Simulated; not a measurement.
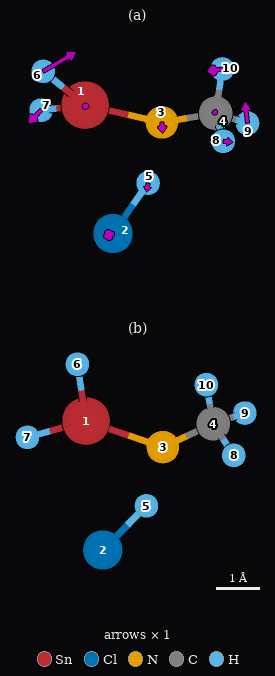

The structure of CH6ClNSn before (top) and after (bottom) a constrained relaxation, at one scale. The purple arrows give the displacements, at their true length.

The picture is a ball-and-stick view, seen at a tilt.

The reaction that was planned forms Cl2–H5 and breaks Sn1–Cl2, N3–H5 (atoms numbered from 1 in input order).

Method: RKS PBE0-D4/def2-SVP.

The input:
```yaml
crystal:
  periodic: [false, false, false]
  atoms:
    - {symbol: Sn, position_ang: [-1.317700, -0.823600, -0.457500]}
    - {symbol: Cl, position_ang: [1.561400, -1.925200, -0.993300]}
    - {symbol: N, position_ang: [0.146900, 0.455200, -0.301100]}
    - {symbol: C, position_ang: [0.595800, 1.209400, 0.831600]}
    - {symbol: H, position_ang: [1.119100, -0.564700, -0.701800]}
    - {symbol: H, position_ang: [-2.737600, -1.593600, 0.426700]}
    - {symbol: H, position_ang: [-1.596000, -1.064800, -2.134700]}
    - {symbol: H, position_ang: [1.088000, 0.601000, 1.596100]}
    - {symbol: H, position_ang: [1.338300, 1.905200, 0.435900]}
    - {symbol: H, position_ang: [-0.198200, 1.801100, 1.298000]}
basis:
  gaussian: {orbitals: def2-SVP}
hamiltonian: {xc: pbe0, dispersion: d4}
relax: {f_tol: 0.04, max_steps: 150, escape_saddle: false, constraints: [{distance: [1, 4]}, {distance: [0, 1]}, {distance: [2, 4]}]}
```

Command:
```bash
dft run in.yaml --threads 8 --pin off --events-out ev --progress --plain --max-ram 19148MiB
```

Summarise the run.

After 10 geometry steps the energy has fallen by 27.7 kJ/mol. The largest force component left free by the constraints goes from 0.97 to 0.026 eV/Å. The largest move after the best rigid fit is that of H6, 1.02 Å. Largest moves by element: H 1.02 Å, Cl 0.42 Å, N 0.31 Å, Sn 0.18 Å, C 0.14 Å. Near-neighbour distances that change, for instance: Sn1–H6 1.841 → 1.727 Å, Sn1–H5 2.463 → 2.521 Å, Sn1–H7 1.717 → 1.691 Å, Sn1–N3 1.951 → 1.930 Å. Among the angles between lasting bonds that change: N3–Sn1–H6 144.5° → 117.1°, N3–Sn1–H7 107.0° → 127.2°, H6–Sn1–H7 106.6° → 114.3°. Among other motions, groups turn about N3–C4 by about 45°. Cost: 9 s on 8 threads of Intel Xeon 6975P-C, with other jobs on the host.
